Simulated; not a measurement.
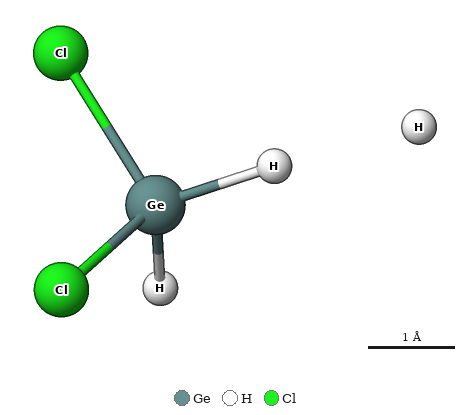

Fig. 1: The input geometry (ball-and-stick view, seen at a tilt). Sticks mark near contacts. Bond lengths as drawn: Cl–Ge 2.17 Å and Ge–H 1.55 to 1.56 Å.

Molecular dynamics of GeH$_{3}$Cl$_{2}$ (part 1 of 5)

- system: GeH$_{3}$Cl$_{2}$, multiplicity 2
- method: UKS PBE-D4/def2-SVP

It belongs to a series of runs on one base structure; here: dynamics from the highest image of the converged band.

What the program printed
```
Engine: dft, aarch64-unknown-linux-gnu
Functional definition: PBE
  parameter kappa = 0.804
  parameter beta = 0.06672455060314922
  exchange = pbe_x(kappa = kappa, mu = beta*pi^2/3)
  correlation = pbe_c(beta = beta)
915 factors; their error is unknown
mean field evaluation 1: about -81576.9259 eV, gradient 1.7e1 eV
mean field evaluation 2: about -81576.4713 eV, gradient 2.3e1 eV
mean field evaluation 4: about -81577.8711 eV, gradient 9.2e-1 eV
mean field evaluation 8: about -81577.8214 eV, gradient 5.3e-2 eV
mean field evaluation 16: about -81577.8214 eV, gradient 2.0e-5 eV
mean field -81577.82140869 eV, -2997.9296413359 hartree, gradient 2.0e-5 eV, S^2 0.750997; 0 other end points of the search recorded, 0 dependent functions left out
the calculation of the forces begins
reference -81577.82144450 eV, -2997.9296426520 hartree; 35, 34 occupied and 48, 49 virtual orbitals, 915 factors
md step     0: t =     0.00 fs  T =   100.0 K  F+E_penalty+E_count = -81577.95675506 eV  E_kin = 0.051704 eV  conserved = -81577.90505106 eV  (29 SCF iters)
these checks for a lower state are left out or cut short: starts, cluster_reference, orbital_swaps, neighbouring_geometries, increment
915 factors; their error is unknown
mean field -81577.82055394 eV, -2997.9296099244 hartree, gradient 2.4e-5 eV, S^2 0.750954; 0 other end points of the search recorded, 0 dependent functions left out
the calculation of the forces begins
reference -81577.82058976 eV, -2997.9296112407 hartree; 35, 34 occupied and 48, 49 virtual orbitals, 915 factors
md step     1: t =     0.50 fs  T =    98.5 K  F+E_penalty+E_count = -81577.95595242 eV  E_kin = 0.050905 eV  conserved = -81577.90504711 eV  (28 SCF iters)
[... from here on the SCF iterations and repeated set-up lines of each step are left out, up to the last step ...]
md step     2: t =     1.00 fs  T =    94.8 K  F+E_penalty+E_count = -81577.95405559 eV  E_kin = 0.049023 eV  conserved = -81577.90503298 eV  (27 SCF iters)
md step     3: t =     1.50 fs  T =    89.5 K  F+E_penalty+E_count = -81577.95130119 eV  E_kin = 0.046291 eV  conserved = -81577.90500991 eV  (24 SCF iters)
md step     4: t =     2.00 fs  T =    83.3 K  F+E_penalty+E_count = -81577.94806374 eV  E_kin = 0.043083 eV  conserved = -81577.90498099 eV  (25 SCF iters)
md step     5: t =     2.50 fs  T =    77.1 K  F+E_penalty+E_count = -81577.94480703 eV  E_kin = 0.039856 eV  conserved = -81577.90495072 eV  (24 SCF iters)
md step     6: t =     3.00 fs  T =    71.7 K  F+E_penalty+E_count = -81577.94201322 eV  E_kin = 0.037089 eV  conserved = -81577.90492428 eV  (24 SCF iters)
md step     7: t =     3.50 fs  T =    68.1 K  F+E_penalty+E_count = -81577.94010114 eV  E_kin = 0.035195 eV  conserved = -81577.90490659 eV  (20 SCF iters)
md step     8: t =     4.00 fs  T =    66.6 K  F+E_penalty+E_count = -81577.93935042 eV  E_kin = 0.034449 eV  conserved = -81577.90490107 eV  (21 SCF iters)
md step     9: t =     4.50 fs  T =    67.6 K  F+E_penalty+E_count = -81577.93984928 eV  E_kin = 0.034941 eV  conserved = -81577.90490862 eV  (23 SCF iters)
md step    10: t =     5.00 fs  T =    70.7 K  F+E_penalty+E_count = -81577.94147925 eV  E_kin = 0.036552 eV  conserved = -81577.90492768 eV  (24 SCF iters)
md step    11: t =     5.50 fs  T =    75.4 K  F+E_penalty+E_count = -81577.94394006 eV  E_kin = 0.038986 eV  conserved = -81577.90495430 eV  (25 SCF iters)
md step    12: t =     6.00 fs  T =    80.9 K  F+E_penalty+E_count = -81577.94680918 eV  E_kin = 0.041826 eV  conserved = -81577.90498349 eV  (25 SCF iters)
md step    13: t =     6.50 fs  T =    86.3 K  F+E_penalty+E_count = -81577.94961997 eV  E_kin = 0.044610 eV  conserved = -81577.90501019 eV  (24 SCF iters)
md step    14: t =     7.00 fs  T =    90.7 K  F+E_penalty+E_count = -81577.95194113 eV  E_kin = 0.046911 eV  conserved = -81577.90503021 eV  (28 SCF iters)
md step    15: t =     7.50 fs  T =    93.6 K  F+E_penalty+E_count = -81577.95344180 eV  E_kin = 0.048401 eV  conserved = -81577.90504105 eV  (27 SCF iters)
md step    16: t =     8.00 fs  T =    94.6 K  F+E_penalty+E_count = -81577.95393188 eV  E_kin = 0.048890 eV  conserved = -81577.90504235 eV  (27 SCF iters)
md step    17: t =     8.50 fs  T =    93.5 K  F+E_penalty+E_count = -81577.95337351 eV  E_kin = 0.048339 eV  conserved = -81577.90503458 eV  (27 SCF iters)
md step    18: t =     9.00 fs  T =    90.6 K  F+E_penalty+E_count = -81577.95187036 eV  E_kin = 0.046850 eV  conserved = -81577.90501990 eV  (27 SCF iters)
md step    19: t =     9.50 fs  T =    86.3 K  F+E_penalty+E_count = -81577.94963717 eV  E_kin = 0.044636 eV  conserved = -81577.90500089 eV  (27 SCF iters)
md step    20: t =    10.00 fs  T =    81.2 K  F+E_penalty+E_count = -81577.94696048 eV  E_kin = 0.041980 eV  conserved = -81577.90498016 eV  (24 SCF iters)
md step    21: t =    10.50 fs  T =    75.8 K  F+E_penalty+E_count = -81577.94415713 eV  E_kin = 0.039197 eV  conserved = -81577.90496023 eV  (24 SCF iters)
md step    22: t =    11.00 fs  T =    70.8 K  F+E_penalty+E_count = -81577.94153673 eV  E_kin = 0.036593 eV  conserved = -81577.90494421 eV  (24 SCF iters)
md step    23: t =    11.50 fs  T =    66.6 K  F+E_penalty+E_count = -81577.93936588 eV  E_kin = 0.034435 eV  conserved = -81577.90493104 eV  (27 SCF iters)
md step    24: t =    12.00 fs  T =    63.7 K  F+E_penalty+E_count = -81577.93785275 eV  E_kin = 0.032930 eV  conserved = -81577.90492265 eV  (24 SCF iters)
md step    25: t =    12.50 fs  T =    62.3 K  F+E_penalty+E_count = -81577.93712926 eV  E_kin = 0.032210 eV  conserved = -81577.90491941 eV  (23 SCF iters)
md step    26: t =    13.00 fs  T =    62.5 K  F+E_penalty+E_count = -81577.93724731 eV  E_kin = 0.032326 eV  conserved = -81577.90492103 eV  (23 SCF iters)
md step    27: t =    13.50 fs  T =    64.3 K  F+E_penalty+E_count = -81577.93818175 eV  E_kin = 0.033255 eV  conserved = -81577.90492698 eV  (23 SCF iters)
md step    28: t =    14.00 fs  T =    67.5 K  F+E_penalty+E_count = -81577.93983884 eV  E_kin = 0.034902 eV  conserved = -81577.90493682 eV  (23 SCF iters)
md step    29: t =    14.50 fs  T =    71.8 K  F+E_penalty+E_count = -81577.94206700 eV  E_kin = 0.037118 eV  conserved = -81577.90494902 eV  (25 SCF iters)
md step    30: t =    15.00 fs  T =    76.8 K  F+E_penalty+E_count = -81577.94467339 eV  E_kin = 0.039711 eV  conserved = -81577.90496280 eV  (24 SCF iters)
md step    31: t =    15.50 fs  T =    82.1 K  F+E_penalty+E_count = -81577.94743918 eV  E_kin = 0.042462 eV  conserved = -81577.90497717 eV  (24 SCF iters)
md step    32: t =    16.00 fs  T =    87.3 K  F+E_penalty+E_count = -81577.95013564 eV  E_kin = 0.045146 eV  conserved = -81577.90498980 eV  (24 SCF iters)
md step    33: t =    16.50 fs  T =    92.0 K  F+E_penalty+E_count = -81577.95254735 eV  E_kin = 0.047545 eV  conserved = -81577.90500192 eV  (24 SCF iters)
md step    34: t =    17.00 fs  T =    95.7 K  F+E_penalty+E_count = -81577.95448381 eV  E_kin = 0.049473 eV  conserved = -81577.90501131 eV  (24 SCF iters)
md step    35: t =    17.50 fs  T =    98.2 K  F+E_penalty+E_count = -81577.95580225 eV  E_kin = 0.050786 eV  conserved = -81577.90501673 eV  (24 SCF iters)
md step    36: t =    18.00 fs  T =    99.4 K  F+E_penalty+E_count = -81577.95642407 eV  E_kin = 0.051407 eV  conserved = -81577.90501730 eV  (24 SCF iters)
md step    37: t =    18.50 fs  T =    99.3 K  F+E_penalty+E_count = -81577.95634843 eV  E_kin = 0.051336 eV  conserved = -81577.90501267 eV  (25 SCF iters)
md step    38: t =    19.00 fs  T =    98.0 K  F+E_penalty+E_count = -81577.95565889 eV  E_kin = 0.050656 eV  conserved = -81577.90500257 eV  (23 SCF iters)
md step    39: t =    19.50 fs  T =    95.8 K  F+E_penalty+E_count = -81577.95452212 eV  E_kin = 0.049534 eV  conserved = -81577.90498785 eV  (23 SCF iters)
md step    40: t =    20.00 fs  T =    93.2 K  F+E_penalty+E_count = -81577.95317427 eV  E_kin = 0.048204 eV  conserved = -81577.90497048 eV  (24 SCF iters)
md step    41: t =    20.50 fs  T =    90.8 K  F+E_penalty+E_count = -81577.95189438 eV  E_kin = 0.046942 eV  conserved = -81577.90495241 eV  (24 SCF iters)
md step    42: t =    21.00 fs  T =    89.0 K  F+E_penalty+E_count = -81577.95097021 eV  E_kin = 0.046034 eV  conserved = -81577.90493603 eV  (24 SCF iters)
md step    43: t =    21.50 fs  T =    88.5 K  F+E_penalty+E_count = -81577.95065943 eV  E_kin = 0.045735 eV  conserved = -81577.90492398 eV  (23 SCF iters)
md step    44: t =    22.00 fs  T =    89.4 K  F+E_penalty+E_count = -81577.95115297 eV  E_kin = 0.046235 eV  conserved = -81577.90491762 eV  (24 SCF iters)
md step    45: t =    22.50 fs  T =    92.1 K  F+E_penalty+E_count = -81577.95255153 eV  E_kin = 0.047634 eV  conserved = -81577.90491747 eV  (25 SCF iters)
md step    46: t =    23.00 fs  T =    96.6 K  F+E_penalty+E_count = -81577.95485809 eV  E_kin = 0.049936 eV  conserved = -81577.90492252 eV  (27 SCF iters)
md step    47: t =    23.50 fs  T =   102.6 K  F+E_penalty+E_count = -81577.95799092 eV  E_kin = 0.053060 eV  conserved = -81577.90493085 eV  (24 SCF iters)
md step    48: t =    24.00 fs  T =   110.0 K  F+E_penalty+E_count = -81577.96181279 eV  E_kin = 0.056873 eV  conserved = -81577.90493960 eV  (24 SCF iters)
md step    49: t =    24.50 fs  T =   118.4 K  F+E_penalty+E_count = -81577.96617222 eV  E_kin = 0.061226 eV  conserved = -81577.90494639 eV  (28 SCF iters)
md step    50: t =    25.00 fs  T =   127.6 K  F+E_penalty+E_count = -81577.97094475 eV  E_kin = 0.065997 eV  conserved = -81577.90494811 eV  (28 SCF iters)
md step    51: t =    25.50 fs  T =   137.6 K  F+E_penalty+E_count = -81577.97607305 eV  E_kin = 0.071130 eV  conserved = -81577.90494313 eV  (28 SCF iters)
md step    52: t =    26.00 fs  T =   148.3 K  F+E_penalty+E_count = -81577.98159443 eV  E_kin = 0.076664 eV  conserved = -81577.90493025 eV  (28 SCF iters)
md step    53: t =    26.50 fs  T =   160.0 K  F+E_penalty+E_count = -81577.98765957 eV  E_kin = 0.082751 eV  conserved = -81577.90490855 eV  (28 SCF iters)
md step    54: t =    27.00 fs  T =   173.4 K  F+E_penalty+E_count = -81577.99454620 eV  E_kin = 0.089668 eV  conserved = -81577.90487869 eV  (28 SCF iters)
md step    55: t =    27.50 fs  T =   189.2 K  F+E_penalty+E_count = -81578.00266561 eV  E_kin = 0.097829 eV  conserved = -81577.90483685 eV  (28 SCF iters)
md step    56: t =    28.00 fs  T =   208.5 K  F+E_penalty+E_count = -81578.01259060 eV  E_kin = 0.107809 eV  conserved = -81577.90478210 eV  (27 SCF iters)
md step    57: t =    28.50 fs  T =   232.8 K  F+E_penalty+E_count = -81578.02508675 eV  E_kin = 0.120377 eV  conserved = -81577.90470948 eV  (27 SCF iters)
md step    58: t =    29.00 fs  T =   264.1 K  F+E_penalty+E_count = -81578.04118193 eV  E_kin = 0.136568 eV  conserved = -81577.90461363 eV  (27 SCF iters)
md step    59: t =    29.50 fs  T =   305.2 K  F+E_penalty+E_count = -81578.06226469 eV  E_kin = 0.157780 eV  conserved = -81577.90448508 eV  (29 SCF iters)
md step    60: t =    30.00 fs  T =   359.6 K  F+E_penalty+E_count = -81578.09022911 eV  E_kin = 0.185915 eV  conserved = -81577.90431404 eV  (29 SCF iters)
md step    61: t =    30.50 fs  T =   432.4 K  F+E_penalty+E_count = -81578.12764094 eV  E_kin = 0.223546 eV  conserved = -81577.90409506 eV  (28 SCF iters)
md step    62: t =    31.00 fs  T =   530.0 K  F+E_penalty+E_count = -81578.17785712 eV  E_kin = 0.274008 eV  conserved = -81577.90384924 eV  (28 SCF iters, 3 dispersion substeps)
md step    63: t =    31.50 fs  T =   659.9 K  F+E_penalty+E_count = -81578.24483914 eV  E_kin = 0.341187 eV  conserved = -81577.90365195 eV  (30 SCF iters, 3 dispersion substeps)
md step    64: t =    32.00 fs  T =   828.3 K  F+E_penalty+E_count = -81578.33201979 eV  E_kin = 0.428272 eV  conserved = -81577.90374733 eV  (30 SCF iters, 3 dispersion substeps)
md step    65: t =    32.50 fs  T =  1032.4 K  F+E_penalty+E_count = -81578.43853112 eV  E_kin = 0.533810 eV  conserved = -81577.90472139 eV  (29 SCF iters, 3 dispersion substeps)
md step    66: t =    33.00 fs  T =  1243.8 K  F+E_penalty+E_count = -81578.55065809 eV  E_kin = 0.643105 eV  conserved = -81577.90755347 eV  (47 SCF iters, 3 dispersion substeps)
md step    67: t =    33.50 fs  T =  1380.4 K  F+E_penalty+E_count = -81578.62685617 eV  E_kin = 0.713745 eV  conserved = -81577.91311150 eV  (28 SCF iters, 3 dispersion substeps)
md step    68: t =    34.00 fs  T =  1322.3 K  F+E_penalty+E_count = -81578.60432138 eV  E_kin = 0.683683 eV  conserved = -81577.92063801 eV  (28 SCF iters, 3 dispersion substeps)
md step    69: t =    34.50 fs  T =   936.3 K  F+E_penalty+E_count = -81578.40477983 eV  E_kin = 0.484124 eV  conserved = -81577.92065562 eV  (26 SCF iters, 3 dispersion substeps)
md step    70: t =    35.00 fs  T =   351.9 K  F+E_penalty+E_count = -81578.08284154 eV  E_kin = 0.181930 eV  conserved = -81577.90091105 eV  (27 SCF iters, 3 dispersion substeps)
md step    71: t =    35.50 fs  T =   116.9 K  F+E_penalty+E_count = -81577.94757449 eV  E_kin = 0.060453 eV  conserved = -81577.88712115 eV  (26 SCF iters, 3 dispersion substeps)
md step    72: t =    36.00 fs  T =   527.2 K  F+E_penalty+E_count = -81578.18023071 eV  E_kin = 0.272587 eV  conserved = -81577.90764385 eV  (26 SCF iters, 3 dispersion substeps)
md step    73: t =    36.50 fs  T =  1123.9 K  F+E_penalty+E_count = -81578.50384122 eV  E_kin = 0.581109 eV  conserved = -81577.92273234 eV  (28 SCF iters, 3 dispersion substeps)
md step    74: t =    37.00 fs  T =  1432.1 K  F+E_penalty+E_count = -81578.65999899 eV  E_kin = 0.740475 eV  conserved = -81577.91952379 eV  (27 SCF iters, 3 dispersion substeps)
md step    75: t =    37.50 fs  T =  1423.4 K  F+E_penalty+E_count = -81578.64821653 eV  E_kin = 0.735974 eV  conserved = -81577.91224253 eV  (28 SCF iters, 3 dispersion substeps)
md step    76: t =    38.00 fs  T =  1243.5 K  F+E_penalty+E_count = -81578.55029159 eV  E_kin = 0.642913 eV  conserved = -81577.90737814 eV  (31 SCF iters, 3 dispersion substeps)
md step    77: t =    38.50 fs  T =  1006.1 K  F+E_penalty+E_count = -81578.42509783 eV  E_kin = 0.520177 eV  conserved = -81577.90492119 eV  (31 SCF iters, 3 dispersion substeps)
md step    78: t =    39.00 fs  T =   778.5 K  F+E_penalty+E_count = -81578.30657064 eV  E_kin = 0.402505 eV  conserved = -81577.90406597 eV  (31 SCF iters, 3 dispersion substeps)
md step    79: t =    39.50 fs  T =   588.8 K  F+E_penalty+E_count = -81578.20839101 eV  E_kin = 0.304423 eV  conserved = -81577.90396770 eV  (31 SCF iters, 3 dispersion substeps)
md step    80: t =    40.00 fs  T =   440.6 K  F+E_penalty+E_count = -81578.13191585 eV  E_kin = 0.227794 eV  conserved = -81577.90412141 eV  (31 SCF iters, 3 dispersion substeps)
md step    81: t =    40.50 fs  T =   329.1 K  F+E_penalty+E_count = -81578.07449360 eV  E_kin = 0.170176 eV  conserved = -81577.90431763 eV  (31 SCF iters, 3 dispersion substeps)
md step    82: t =    41.00 fs  T =   248.4 K  F+E_penalty+E_count = -81578.03289322 eV  E_kin = 0.128411 eV  conserved = -81577.90448261 eV  (31 SCF iters, 3 dispersion substeps)
md step    83: t =    41.50 fs  T =   193.1 K  F+E_penalty+E_count = -81578.00444151 eV  E_kin = 0.099846 eV  conserved = -81577.90459509 eV  (32 SCF iters, 3 dispersion substeps)
md step    84: t =    42.00 fs  T =   159.9 K  F+E_penalty+E_count = -81577.98733272 eV  E_kin = 0.082683 eV  conserved = -81577.90464942 eV  (33 SCF iters, 3 dispersion substeps)
md step    85: t =    42.50 fs  T =   147.1 K  F+E_penalty+E_count = -81577.98070097 eV  E_kin = 0.076060 eV  conserved = -81577.90464144 eV  (33 SCF iters, 3 dispersion substeps)
md step    86: t =    43.00 fs  T =   154.9 K  F+E_penalty+E_count = -81577.98467535 eV  E_kin = 0.080112 eV  conserved = -81577.90456310 eV  (30 SCF iters, 3 dispersion substeps)
md step    87: t =    43.50 fs  T =   185.8 K  F+E_penalty+E_count = -81578.00049329 eV  E_kin = 0.096091 eV  conserved = -81577.90440249 eV  (31 SCF iters, 3 dispersion substeps)
md step    88: t =    44.00 fs  T =   244.7 K  F+E_penalty+E_count = -81578.03067821 eV  E_kin = 0.126529 eV  conserved = -81577.90414889 eV  (30 SCF iters, 3 dispersion substeps)
md step    89: t =    44.50 fs  T =   339.3 K  F+E_penalty+E_count = -81578.07922023 eV  E_kin = 0.175414 eV  conserved = -81577.90380573 eV  (31 SCF iters, 3 dispersion substeps)
md step    90: t =    45.00 fs  T =   479.9 K  F+E_penalty+E_count = -81578.15156144 eV  E_kin = 0.248132 eV  conserved = -81577.90342914 eV  (31 SCF iters, 3 dispersion substeps)
md step    91: t =    45.50 fs  T =   678.1 K  F+E_penalty+E_count = -81578.25382211 eV  E_kin = 0.350604 eV  conserved = -81577.90321850 eV  (31 SCF iters, 3 dispersion substeps)
md step    92: t =    46.00 fs  T =   940.4 K  F+E_penalty+E_count = -81578.38992319 eV  E_kin = 0.486228 eV  conserved = -81577.90369510 eV  (32 SCF iters, 3 dispersion substeps)
md step    93: t =    46.50 fs  T =  1253.1 K  F+E_penalty+E_count = -81578.55389248 eV  E_kin = 0.647922 eV  conserved = -81577.90597014 eV  (30 SCF iters, 3 dispersion substeps)
md step    94: t =    47.00 fs  T =  1542.8 K  F+E_penalty+E_count = -81578.70931075 eV  E_kin = 0.797677 eV  conserved = -81577.91163336 eV  (27 SCF iters, 3 dispersion substeps)
md step    95: t =    47.50 fs  T =  1671.5 K  F+E_penalty+E_count = -81578.78511756 eV  E_kin = 0.864237 eV  conserved = -81577.92088051 eV  (26 SCF iters, 3 dispersion substeps)
md step    96: t =    48.00 fs  T =  1458.9 K  F+E_penalty+E_count = -81578.68274267 eV  E_kin = 0.754304 eV  conserved = -81577.92843873 eV  (26 SCF iters, 3 dispersion substeps)
md step    97: t =    48.50 fs  T =   829.4 K  F+E_penalty+E_count = -81578.34309557 eV  E_kin = 0.428836 eV  conserved = -81577.91425941 eV  (26 SCF iters, 3 dispersion substeps)
md step    98: t =    49.00 fs  T =   295.1 K  F+E_penalty+E_count = -81578.03619434 eV  E_kin = 0.152593 eV  conserved = -81577.88360110 eV  (27 SCF iters, 3 dispersion substeps)
md step    99: t =    49.50 fs  T =   532.4 K  F+E_penalty+E_count = -81578.17339695 eV  E_kin = 0.275259 eV  conserved = -81577.89813798 eV  (28 SCF iters, 3 dispersion substeps)
md step   100: t =    50.00 fs  T =  1244.1 K  F+E_penalty+E_count = -81578.56935564 eV  E_kin = 0.643273 eV  conserved = -81577.92608224 eV  (28 SCF iters, 3 dispersion substeps)
md step   101: t =    50.50 fs  T =  1689.8 K  F+E_penalty+E_count = -81578.79993621 eV  E_kin = 0.873706 eV  conserved = -81577.92623065 eV  (28 SCF iters, 3 dispersion substeps)
md step   102: t =    51.00 fs  T =  1692.8 K  F+E_penalty+E_count = -81578.79116543 eV  E_kin = 0.875223 eV  conserved = -81577.91594259 eV  (28 SCF iters, 3 dispersion substeps)
md step   103: t =    51.50 fs  T =  1447.3 K  F+E_penalty+E_count = -81578.65749918 eV  E_kin = 0.748321 eV  conserved = -81577.90917849 eV  (28 SCF iters, 3 dispersion substeps)
md step   104: t =    52.00 fs  T =  1096.6 K  F+E_penalty+E_count = -81578.47232100 eV  E_kin = 0.567001 eV  conserved = -81577.90532017 eV  (31 SCF iters, 3 dispersion substeps)
md step   105: t =    52.50 fs  T =   766.5 K  F+E_penalty+E_count = -81578.30025285 eV  E_kin = 0.396293 eV  conserved = -81577.90396022 eV  (32 SCF iters, 3 dispersion substeps)
md step   106: t =    53.00 fs  T =   498.7 K  F+E_penalty+E_count = -81578.16152377 eV  E_kin = 0.257839 eV  conserved = -81577.90368512 eV  (32 SCF iters, 3 dispersion substeps)
md step   107: t =    53.50 fs  T =   302.3 K  F+E_penalty+E_count = -81578.06007585 eV  E_kin = 0.156325 eV  conserved = -81577.90375074 eV  (31 SCF iters, 3 dispersion substeps)
md step   108: t =    54.00 fs  T =   176.1 K  F+E_penalty+E_count = -81577.99485619 eV  E_kin = 0.091031 eV  conserved = -81577.90382569 eV  (32 SCF iters, 3 dispersion substeps)
md step   109: t =    54.50 fs  T =   117.9 K  F+E_penalty+E_count = -81577.96474438 eV  E_kin = 0.060964 eV  conserved = -81577.90378039 eV  (27 SCF iters, 3 dispersion substeps)
md step   110: t =    55.00 fs  T =   129.4 K  F+E_penalty+E_count = -81577.97049981 eV  E_kin = 0.066922 eV  conserved = -81577.90357802 eV  (27 SCF iters, 3 dispersion substeps)
md step   111: t =    55.50 fs  T =   216.8 K  F+E_penalty+E_count = -81578.01532217 eV  E_kin = 0.112075 eV  conserved = -81577.90324762 eV  (33 SCF iters, 3 dispersion substeps)
md step   112: t =    56.00 fs  T =   389.7 K  F+E_penalty+E_count = -81578.10440928 eV  E_kin = 0.201477 eV  conserved = -81577.90293274 eV  (32 SCF iters, 3 dispersion substeps)
md step   113: t =    56.50 fs  T =   657.1 K  F+E_penalty+E_count = -81578.24279760 eV  E_kin = 0.339767 eV  conserved = -81577.90303078 eV  (31 SCF iters, 3 dispersion substeps)
md step   114: t =    57.00 fs  T =  1015.4 K  F+E_penalty+E_count = -81578.42944797 eV  E_kin = 0.524998 eV  conserved = -81577.90445022 eV  (31 SCF iters, 3 dispersion substeps)
md step   115: t =    57.50 fs  T =  1421.8 K  F+E_penalty+E_count = -81578.64396925 eV  E_kin = 0.735131 eV  conserved = -81577.90883812 eV  (28 SCF iters, 3 dispersion substeps)
md step   116: t =    58.00 fs  T =  1731.8 K  F+E_penalty+E_count = -81578.81280960 eV  E_kin = 0.895405 eV  conserved = -81577.91740467 eV  (28 SCF iters, 3 dispersion substeps)
md step   117: t =    58.50 fs  T =  1751.6 K  F+E_penalty+E_count = -81578.83662968 eV  E_kin = 0.905669 eV  conserved = -81577.93096057 eV  (27 SCF iters, 3 dispersion substeps)
```

The PBE-D4/def2-SVP dynamics run behind this (6 atoms in its input) took 6 min on 2 threads of Arm Neoverse V1, with a peak memory of 0.17 GiB. The command was `dft run input.yaml --threads 2 --pin off --max-ram 3072MiB --backend cpu --events-out ev --progress --plain --runs-dir out`. The host was shared, so the time is rough. The program was a development build.
